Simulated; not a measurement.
## Molecular dynamics of GaH4Cl (part 1 of 4)

- system: GaH4Cl
- method: RKS PBE0/def2-SVP

It belongs to a series of runs on one base structure; here: dynamics from the highest image of the converged band. Figures and captions count atoms from 1; the log counts them from 0 in places.

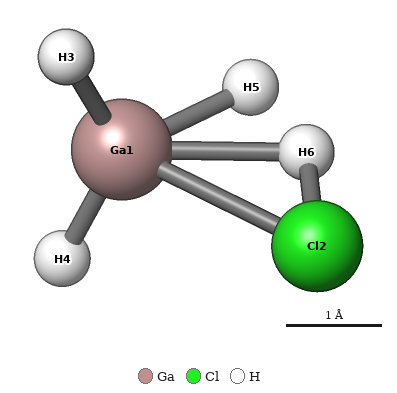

Figure 1. The input geometry (ball-and-stick view, seen at a tilt; atoms are numbered from 1 in the order of the input). Sticks mark near contacts.

### Input
```yaml
crystal:
  periodic: [false, false, false]
  atoms:
    - { symbol: Ga, position_ang: [0.016329, -0.343385, -0.142518] }
    - { symbol: Cl, position_ang: [0.016704, 0.028421, 2.372102] }
    - { symbol: H, position_ang: [1.427816, 0.098085, -0.620942] }
    - { symbol: H, position_ang: [-1.41914, 0.024669, -0.611914] }
    - { symbol: H, position_ang: [0.057579, -1.86068, 0.593215] }
    - { symbol: H, position_ang: [0.045413, -1.228807, 1.583458] }
basis:
  gaussian: { orbitals: def2-SVP }
hamiltonian:
  xc: pbe0
md:
  timestep: 0.5
  n_steps: 200
  ensemble: nve
  temperature: 300.0
  initial_velocities: maxwell_boltzmann
  seed: 5595
```

Run as:
```bash
dft run input.yaml --threads 1 --pin off --max-ram 2048MiB --backend cpu --events-out ev --progress --plain --runs-dir out
```

### Log
```
Engine: dft, aarch64-unknown-linux-gnu
Functional definition: PBE0
  parameter a = 0.25
  parameter kappa = 0.804
  parameter beta = 0.06672455060314922
  exchange = (1 - a)*pbe_x(kappa = kappa, mu = beta*pi^2/3) + a*exact_x
  correlation = pbe_c(beta = beta)
733 factors; integrals over basis functions are off by at most 3.1e-4 eV
mean field evaluation 1: about -64942.6584 eV, gradient 2.0e1 eV
mean field evaluation 2: about -64942.6508 eV, gradient 2.3e1 eV
mean field evaluation 4: about -64943.1998 eV, gradient 2.5e-1 eV
mean field evaluation 8: about -64943.1980 eV, gradient 1.2e-2 eV
mean field -64943.19802530 eV, -2386.6185073492 hartree, gradient 5.8e-5 eV, S^2 0.000000; 0 other end points of the search recorded, 0 dependent functions left out
the calculation of the forces begins
reference -64943.19805177 eV, -2386.6185083220 hartree; 26, 26 occupied and 44, 44 virtual orbitals, 733 factors
md step     0: t =     0.00 fs  T =   300.0 K  F+E_penalty+E_count = -64943.19802530 eV  E_kin = 0.155112 eV  conserved = -64943.04291330 eV  (22 SCF iters)
these checks for a lower state are left out or cut short: starts, cluster_reference, orbital_swaps, neighbouring_geometries, increment
733 factors; integrals over basis functions are off by at most 3.1e-4 eV
mean field evaluation 16: about -64943.1966 eV, gradient 2.6e-2 eV
mean field -64943.19659172 eV, -2386.6184546661 hartree, gradient 4.1e-5 eV, S^2 0.000000; 0 other end points of the search recorded, 0 dependent functions left out
the calculation of the forces begins
reference -64943.19661820 eV, -2386.6184556391 hartree; 26, 26 occupied and 44, 44 virtual orbitals, 733 factors
md step     1: t =     0.50 fs  T =   297.2 K  F+E_penalty+E_count = -64943.19659172 eV  E_kin = 0.153679 eV  conserved = -64943.04291248 eV  (24 SCF iters)
[... from here on the SCF iterations and repeated set-up lines of each step are left out, up to the last step ...]
md step     2: t =     1.00 fs  T =   289.2 K  F+E_penalty+E_count = -64943.19241864 eV  E_kin = 0.149520 eV  conserved = -64943.04289907 eV  (23 SCF iters)
md step     3: t =     1.50 fs  T =   276.3 K  F+E_penalty+E_count = -64943.18574525 eV  E_kin = 0.142872 eV  conserved = -64943.04287367 eV  (24 SCF iters)
md step     4: t =     2.00 fs  T =   259.5 K  F+E_penalty+E_count = -64943.17699410 eV  E_kin = 0.134155 eV  conserved = -64943.04283937 eV  (24 SCF iters)
md step     5: t =     2.50 fs  T =   239.7 K  F+E_penalty+E_count = -64943.16672595 eV  E_kin = 0.123926 eV  conserved = -64943.04279993 eV  (24 SCF iters)
md step     6: t =     3.00 fs  T =   218.2 K  F+E_penalty+E_count = -64943.15557998 eV  E_kin = 0.112820 eV  conserved = -64943.04275968 eV  (24 SCF iters)
md step     7: t =     3.50 fs  T =   196.3 K  F+E_penalty+E_count = -64943.14420538 eV  E_kin = 0.101483 eV  conserved = -64943.04272273 eV  (25 SCF iters)
md step     8: t =     4.00 fs  T =   175.0 K  F+E_penalty+E_count = -64943.13319499 eV  E_kin = 0.090502 eV  conserved = -64943.04269283 eV  (25 SCF iters)
md step     9: t =     4.50 fs  T =   155.4 K  F+E_penalty+E_count = -64943.12302902 eV  E_kin = 0.080357 eV  conserved = -64943.04267222 eV  (25 SCF iters)
md step    10: t =     5.00 fs  T =   138.0 K  F+E_penalty+E_count = -64943.11403858 eV  E_kin = 0.071377 eV  conserved = -64943.04266182 eV  (22 SCF iters)
md step    11: t =     5.50 fs  T =   123.3 K  F+E_penalty+E_count = -64943.10639132 eV  E_kin = 0.063730 eV  conserved = -64943.04266107 eV  (22 SCF iters)
md step    12: t =     6.00 fs  T =   111.1 K  F+E_penalty+E_count = -64943.10010012 eV  E_kin = 0.057432 eV  conserved = -64943.04266821 eV  (21 SCF iters)
md step    13: t =     6.50 fs  T =   101.3 K  F+E_penalty+E_count = -64943.09505114 eV  E_kin = 0.052370 eV  conserved = -64943.04268065 eV  (21 SCF iters)
md step    14: t =     7.00 fs  T =    93.5 K  F+E_penalty+E_count = -64943.09104533 eV  E_kin = 0.048350 eV  conserved = -64943.04269538 eV  (21 SCF iters)
md step    15: t =     7.50 fs  T =    87.3 K  F+E_penalty+E_count = -64943.08784625 eV  E_kin = 0.045137 eV  conserved = -64943.04270943 eV  (21 SCF iters)
md step    16: t =     8.00 fs  T =    82.2 K  F+E_penalty+E_count = -64943.08522716 eV  E_kin = 0.042507 eV  conserved = -64943.04272024 eV  (21 SCF iters)
md step    17: t =     8.50 fs  T =    77.9 K  F+E_penalty+E_count = -64943.08301150 eV  E_kin = 0.040285 eV  conserved = -64943.04272627 eV  (21 SCF iters)
md step    18: t =     9.00 fs  T =    74.2 K  F+E_penalty+E_count = -64943.08110078 eV  E_kin = 0.038374 eV  conserved = -64943.04272658 eV  (22 SCF iters)
md step    19: t =     9.50 fs  T =    71.1 K  F+E_penalty+E_count = -64943.07948846 eV  E_kin = 0.036767 eV  conserved = -64943.04272114 eV  (24 SCF iters)
md step    20: t =    10.00 fs  T =    68.7 K  F+E_penalty+E_count = -64943.07825773 eV  E_kin = 0.035546 eV  conserved = -64943.04271124 eV  (21 SCF iters)
md step    21: t =    10.50 fs  T =    67.4 K  F+E_penalty+E_count = -64943.07756249 eV  E_kin = 0.034864 eV  conserved = -64943.04269888 eV  (22 SCF iters)
md step    22: t =    11.00 fs  T =    67.5 K  F+E_penalty+E_count = -64943.07759549 eV  E_kin = 0.034909 eV  conserved = -64943.04268666 eV  (22 SCF iters)
md step    23: t =    11.50 fs  T =    69.4 K  F+E_penalty+E_count = -64943.07854708 eV  E_kin = 0.035870 eV  conserved = -64943.04267709 eV  (22 SCF iters)
md step    24: t =    12.00 fs  T =    73.3 K  F+E_penalty+E_count = -64943.08056286 eV  E_kin = 0.037889 eV  conserved = -64943.04267347 eV  (22 SCF iters)
md step    25: t =    12.50 fs  T =    79.3 K  F+E_penalty+E_count = -64943.08370182 eV  E_kin = 0.041025 eV  conserved = -64943.04267655 eV  (21 SCF iters)
md step    26: t =    13.00 fs  T =    87.5 K  F+E_penalty+E_count = -64943.08791259 eV  E_kin = 0.045225 eV  conserved = -64943.04268729 eV  (22 SCF iters)
md step    27: t =    13.50 fs  T =    97.3 K  F+E_penalty+E_count = -64943.09302250 eV  E_kin = 0.050318 eV  conserved = -64943.04270496 eV  (22 SCF iters)
md step    28: t =    14.00 fs  T =   108.4 K  F+E_penalty+E_count = -64943.09874915 eV  E_kin = 0.056022 eV  conserved = -64943.04272740 eV  (22 SCF iters)
md step    29: t =    14.50 fs  T =   119.9 K  F+E_penalty+E_count = -64943.10473223 eV  E_kin = 0.061980 eV  conserved = -64943.04275221 eV  (22 SCF iters)
md step    30: t =    15.00 fs  T =   131.1 K  F+E_penalty+E_count = -64943.11057790 eV  E_kin = 0.067802 eV  conserved = -64943.04277565 eV  (24 SCF iters)
md step    31: t =    15.50 fs  T =   141.4 K  F+E_penalty+E_count = -64943.11591345 eV  E_kin = 0.073119 eV  conserved = -64943.04279439 eV  (24 SCF iters)
md step    32: t =    16.00 fs  T =   150.1 K  F+E_penalty+E_count = -64943.12043934 eV  E_kin = 0.077634 eV  conserved = -64943.04280582 eV  (24 SCF iters)
md step    33: t =    16.50 fs  T =   157.0 K  F+E_penalty+E_count = -64943.12397141 eV  E_kin = 0.081163 eV  conserved = -64943.04280851 eV  (24 SCF iters)
md step    34: t =    17.00 fs  T =   161.8 K  F+E_penalty+E_count = -64943.12646579 eV  E_kin = 0.083664 eV  conserved = -64943.04280197 eV  (24 SCF iters)
md step    35: t =    17.50 fs  T =   164.9 K  F+E_penalty+E_count = -64943.12802358 eV  E_kin = 0.085236 eV  conserved = -64943.04278734 eV  (23 SCF iters)
md step    36: t =    18.00 fs  T =   166.5 K  F+E_penalty+E_count = -64943.12887282 eV  E_kin = 0.086106 eV  conserved = -64943.04276729 eV  (23 SCF iters)
md step    37: t =    18.50 fs  T =   167.5 K  F+E_penalty+E_count = -64943.12932967 eV  E_kin = 0.086585 eV  conserved = -64943.04274476 eV  (24 SCF iters)
md step    38: t =    19.00 fs  T =   168.3 K  F+E_penalty+E_count = -64943.12974771 eV  E_kin = 0.087024 eV  conserved = -64943.04272361 eV  (23 SCF iters)
md step    39: t =    19.50 fs  T =   169.7 K  F+E_penalty+E_count = -64943.13045945 eV  E_kin = 0.087752 eV  conserved = -64943.04270718 eV  (24 SCF iters)
md step    40: t =    20.00 fs  T =   172.2 K  F+E_penalty+E_count = -64943.13172286 eV  E_kin = 0.089025 eV  conserved = -64943.04269823 eV  (22 SCF iters)
md step    41: t =    20.50 fs  T =   176.0 K  F+E_penalty+E_count = -64943.13367962 eV  E_kin = 0.090982 eV  conserved = -64943.04269811 eV  (23 SCF iters)
md step    42: t =    21.00 fs  T =   181.1 K  F+E_penalty+E_count = -64943.13633317 eV  E_kin = 0.093626 eV  conserved = -64943.04270680 eV  (24 SCF iters)
md step    43: t =    21.50 fs  T =   187.3 K  F+E_penalty+E_count = -64943.13954850 eV  E_kin = 0.096826 eV  conserved = -64943.04272296 eV  (24 SCF iters)
md step    44: t =    22.00 fs  T =   194.0 K  F+E_penalty+E_count = -64943.14307293 eV  E_kin = 0.100329 eV  conserved = -64943.04274422 eV  (24 SCF iters)
md step    45: t =    22.50 fs  T =   200.8 K  F+E_penalty+E_count = -64943.14657302 eV  E_kin = 0.103805 eV  conserved = -64943.04276764 eV  (24 SCF iters)
md step    46: t =    23.00 fs  T =   206.7 K  F+E_penalty+E_count = -64943.14968093 eV  E_kin = 0.106891 eV  conserved = -64943.04279010 eV  (23 SCF iters)
md step    47: t =    23.50 fs  T =   211.3 K  F+E_penalty+E_count = -64943.15204347 eV  E_kin = 0.109234 eV  conserved = -64943.04280907 eV  (24 SCF iters)
md step    48: t =    24.00 fs  T =   213.8 K  F+E_penalty+E_count = -64943.15336565 eV  E_kin = 0.110544 eV  conserved = -64943.04282178 eV  (24 SCF iters)
md step    49: t =    24.50 fs  T =   214.0 K  F+E_penalty+E_count = -64943.15344859 eV  E_kin = 0.110622 eV  conserved = -64943.04282702 eV  (24 SCF iters)
md step    50: t =    25.00 fs  T =   211.6 K  F+E_penalty+E_count = -64943.15221308 eV  E_kin = 0.109389 eV  conserved = -64943.04282368 eV  (23 SCF iters)
md step    51: t =    25.50 fs  T =   206.8 K  F+E_penalty+E_count = -64943.14971357 eV  E_kin = 0.106901 eV  conserved = -64943.04281221 eV  (24 SCF iters)
md step    52: t =    26.00 fs  T =   199.9 K  F+E_penalty+E_count = -64943.14613640 eV  E_kin = 0.103343 eV  conserved = -64943.04279358 eV  (23 SCF iters)
md step    53: t =    26.50 fs  T =   191.5 K  F+E_penalty+E_count = -64943.14178520 eV  E_kin = 0.099016 eV  conserved = -64943.04276877 eV  (24 SCF iters)
md step    54: t =    27.00 fs  T =   182.4 K  F+E_penalty+E_count = -64943.13705572 eV  E_kin = 0.094315 eV  conserved = -64943.04274054 eV  (23 SCF iters)
md step    55: t =    27.50 fs  T =   173.5 K  F+E_penalty+E_count = -64943.13239598 eV  E_kin = 0.089684 eV  conserved = -64943.04271206 eV  (23 SCF iters)
md step    56: t =    28.00 fs  T =   165.5 K  F+E_penalty+E_count = -64943.12825835 eV  E_kin = 0.085572 eV  conserved = -64943.04268632 eV  (23 SCF iters)
md step    57: t =    28.50 fs  T =   159.3 K  F+E_penalty+E_count = -64943.12504860 eV  E_kin = 0.082382 eV  conserved = -64943.04266666 eV  (21 SCF iters)
md step    58: t =    29.00 fs  T =   155.5 K  F+E_penalty+E_count = -64943.12307552 eV  E_kin = 0.080420 eV  conserved = -64943.04265571 eV  (21 SCF iters)
md step    59: t =    29.50 fs  T =   154.4 K  F+E_penalty+E_count = -64943.12251105 eV  E_kin = 0.079856 eV  conserved = -64943.04265499 eV  (24 SCF iters)
md step    60: t =    30.00 fs  T =   156.1 K  F+E_penalty+E_count = -64943.12336708 eV  E_kin = 0.080702 eV  conserved = -64943.04266459 eV  (23 SCF iters)
md step    61: t =    30.50 fs  T =   160.2 K  F+E_penalty+E_count = -64943.12549485 eV  E_kin = 0.082812 eV  conserved = -64943.04268302 eV  (23 SCF iters)
md step    62: t =    31.00 fs  T =   166.1 K  F+E_penalty+E_count = -64943.12860876 eV  E_kin = 0.085901 eV  conserved = -64943.04270728 eV  (24 SCF iters)
md step    63: t =    31.50 fs  T =   173.3 K  F+E_penalty+E_count = -64943.13233283 eV  E_kin = 0.089600 eV  conserved = -64943.04273332 eV  (23 SCF iters)
md step    64: t =    32.00 fs  T =   180.8 K  F+E_penalty+E_count = -64943.13626320 eV  E_kin = 0.093507 eV  conserved = -64943.04275653 eV  (23 SCF iters)
md step    65: t =    32.50 fs  T =   188.1 K  F+E_penalty+E_count = -64943.14003787 eV  E_kin = 0.097265 eV  conserved = -64943.04277276 eV  (22 SCF iters)
md step    66: t =    33.00 fs  T =   194.6 K  F+E_penalty+E_count = -64943.14340167 eV  E_kin = 0.100623 eV  conserved = -64943.04277863 eV  (23 SCF iters)
md step    67: t =    33.50 fs  T =   200.1 K  F+E_penalty+E_count = -64943.14625758 eV  E_kin = 0.103485 eV  conserved = -64943.04277242 eV  (22 SCF iters)
md step    68: t =    34.00 fs  T =   204.9 K  F+E_penalty+E_count = -64943.14869483 eV  E_kin = 0.105941 eV  conserved = -64943.04275363 eV  (23 SCF iters)
md step    69: t =    34.50 fs  T =   209.4 K  F+E_penalty+E_count = -64943.15099223 eV  E_kin = 0.108268 eV  conserved = -64943.04272384 eV  (23 SCF iters)
md step    70: t =    35.00 fs  T =   214.5 K  F+E_penalty+E_count = -64943.15359401 eV  E_kin = 0.110908 eV  conserved = -64943.04268630 eV  (23 SCF iters)
md step    71: t =    35.50 fs  T =   221.3 K  F+E_penalty+E_count = -64943.15706325 eV  E_kin = 0.114418 eV  conserved = -64943.04264516 eV  (23 SCF iters)
md step    72: t =    36.00 fs  T =   231.0 K  F+E_penalty+E_count = -64943.16201928 eV  E_kin = 0.119414 eV  conserved = -64943.04260502 eV  (23 SCF iters)
md step    73: t =    36.50 fs  T =   244.7 K  F+E_penalty+E_count = -64943.16906656 eV  E_kin = 0.126495 eV  conserved = -64943.04257126 eV  (23 SCF iters)
md step    74: t =    37.00 fs  T =   263.4 K  F+E_penalty+E_count = -64943.17871808 eV  E_kin = 0.136169 eV  conserved = -64943.04254941 eV  (23 SCF iters)
md step    75: t =    37.50 fs  T =   287.7 K  F+E_penalty+E_count = -64943.19131783 eV  E_kin = 0.148773 eV  conserved = -64943.04254484 eV  (23 SCF iters)
md step    76: t =    38.00 fs  T =   318.0 K  F+E_penalty+E_count = -64943.20696431 eV  E_kin = 0.164401 eV  conserved = -64943.04256313 eV  (21 SCF iters)
md step    77: t =    38.50 fs  T =   353.6 K  F+E_penalty+E_count = -64943.22543803 eV  E_kin = 0.182829 eV  conserved = -64943.04260914 eV  (22 SCF iters)
md step    78: t =    39.00 fs  T =   393.5 K  F+E_penalty+E_count = -64943.24614970 eV  E_kin = 0.203466 eV  conserved = -64943.04268355 eV  (22 SCF iters)
md step    79: t =    39.50 fs  T =   435.9 K  F+E_penalty+E_count = -64943.26815054 eV  E_kin = 0.225372 eV  conserved = -64943.04277882 eV  (23 SCF iters)
md step    80: t =    40.00 fs  T =   478.5 K  F+E_penalty+E_count = -64943.29027020 eV  E_kin = 0.247397 eV  conserved = -64943.04287329 eV  (23 SCF iters)
md step    81: t =    40.50 fs  T =   519.4 K  F+E_penalty+E_count = -64943.31145663 eV  E_kin = 0.268527 eV  conserved = -64943.04292957 eV  (23 SCF iters)
md step    82: t =    41.00 fs  T =   557.8 K  F+E_penalty+E_count = -64943.33132115 eV  E_kin = 0.288415 eV  conserved = -64943.04290641 eV  (22 SCF iters)
md step    83: t =    41.50 fs  T =   595.5 K  F+E_penalty+E_count = -64943.35069535 eV  E_kin = 0.307906 eV  conserved = -64943.04278912 eV  (22 SCF iters)
md step    84: t =    42.00 fs  T =   636.6 K  F+E_penalty+E_count = -64943.37175326 eV  E_kin = 0.329131 eV  conserved = -64943.04262198 eV  (21 SCF iters)
md step    85: t =    42.50 fs  T =   686.1 K  F+E_penalty+E_count = -64943.39724358 eV  E_kin = 0.354733 eV  conserved = -64943.04251023 eV  (22 SCF iters)
md step    86: t =    43.00 fs  T =   747.2 K  F+E_penalty+E_count = -64943.42890674 eV  E_kin = 0.386355 eV  conserved = -64943.04255162 eV  (22 SCF iters)
md step    87: t =    43.50 fs  T =   818.7 K  F+E_penalty+E_count = -64943.46606703 eV  E_kin = 0.423316 eV  conserved = -64943.04275124 eV  (22 SCF iters)
md step    88: t =    44.00 fs  T =   894.7 K  F+E_penalty+E_count = -64943.50560929 eV  E_kin = 0.462603 eV  conserved = -64943.04300610 eV  (23 SCF iters)
md step    89: t =    44.50 fs  T =   967.7 K  F+E_penalty+E_count = -64943.54353368 eV  E_kin = 0.500350 eV  conserved = -64943.04318352 eV  (23 SCF iters)
md step    90: t =    45.00 fs  T =  1032.3 K  F+E_penalty+E_count = -64943.57697077 eV  E_kin = 0.533761 eV  conserved = -64943.04320978 eV  (23 SCF iters)
md step    91: t =    45.50 fs  T =  1087.4 K  F+E_penalty+E_count = -64943.60534898 eV  E_kin = 0.562252 eV  conserved = -64943.04309703 eV  (23 SCF iters)
md step    92: t =    46.00 fs  T =  1136.0 K  F+E_penalty+E_count = -64943.63027399 eV  E_kin = 0.587362 eV  conserved = -64943.04291215 eV  (23 SCF iters)
md step    93: t =    46.50 fs  T =  1183.3 K  F+E_penalty+E_count = -64943.65452945 eV  E_kin = 0.611794 eV  conserved = -64943.04273528 eV  (22 SCF iters)
md step    94: t =    47.00 fs  T =  1234.3 K  F+E_penalty+E_count = -64943.68082145 eV  E_kin = 0.638187 eV  conserved = -64943.04263470 eV  (23 SCF iters)
md step    95: t =    47.50 fs  T =  1292.0 K  F+E_penalty+E_count = -64943.71068218 eV  E_kin = 0.668025 eV  conserved = -64943.04265749 eV  (23 SCF iters)
md step    96: t =    48.00 fs  T =  1355.6 K  F+E_penalty+E_count = -64943.74372525 eV  E_kin = 0.700904 eV  conserved = -64943.04282104 eV  (22 SCF iters)
md step    97: t =    48.50 fs  T =  1420.2 K  F+E_penalty+E_count = -64943.77741046 eV  E_kin = 0.734313 eV  conserved = -64943.04309713 eV  (23 SCF iters)
md step    98: t =    49.00 fs  T =  1478.0 K  F+E_penalty+E_count = -64943.80757291 eV  E_kin = 0.764184 eV  conserved = -64943.04338901 eV  (22 SCF iters)
md step    99: t =    49.50 fs  T =  1521.1 K  F+E_penalty+E_count = -64943.83000212 eV  E_kin = 0.786468 eV  conserved = -64943.04353388 eV  (22 SCF iters)
md step   100: t =    50.00 fs  T =  1546.4 K  F+E_penalty+E_count = -64943.84292849 eV  E_kin = 0.799550 eV  conserved = -64943.04337890 eV  (22 SCF iters)
md step   101: t =    50.50 fs  T =  1559.3 K  F+E_penalty+E_count = -64943.84916587 eV  E_kin = 0.806227 eV  conserved = -64943.04293844 eV  (22 SCF iters)
md step   102: t =    51.00 fs  T =  1572.6 K  F+E_penalty+E_count = -64943.85561106 eV  E_kin = 0.813115 eV  conserved = -64943.04249632 eV  (23 SCF iters)
md step   103: t =    51.50 fs  T =  1598.5 K  F+E_penalty+E_count = -64943.86891403 eV  E_kin = 0.826497 eV  conserved = -64943.04241663 eV  (23 SCF iters)
md step   104: t =    52.00 fs  T =  1639.0 K  F+E_penalty+E_count = -64943.89021505 eV  E_kin = 0.847446 eV  conserved = -64943.04276869 eV  (22 SCF iters)
md step   105: t =    52.50 fs  T =  1684.5 K  F+E_penalty+E_count = -64943.91419445 eV  E_kin = 0.870952 eV  conserved = -64943.04324225 eV  (22 SCF iters)
md step   106: t =    53.00 fs  T =  1721.5 K  F+E_penalty+E_count = -64943.93357538 eV  E_kin = 0.890095 eV  conserved = -64943.04347997 eV  (23 SCF iters)
md step   107: t =    53.50 fs  T =  1742.8 K  F+E_penalty+E_count = -64943.94447724 eV  E_kin = 0.901105 eV  conserved = -64943.04337256 eV  (23 SCF iters)
md step   108: t =    54.00 fs  T =  1750.8 K  F+E_penalty+E_count = -64943.94826523 eV  E_kin = 0.905218 eV  conserved = -64943.04304684 eV  (23 SCF iters)
```

The PBE0/def2-SVP dynamics run behind this (6 atoms in its input) took 5.2 min of wall time on one thread of Arm Neoverse V2, with a peak memory of 0.13 GiB. The host was shared with other jobs. The program was a development build.
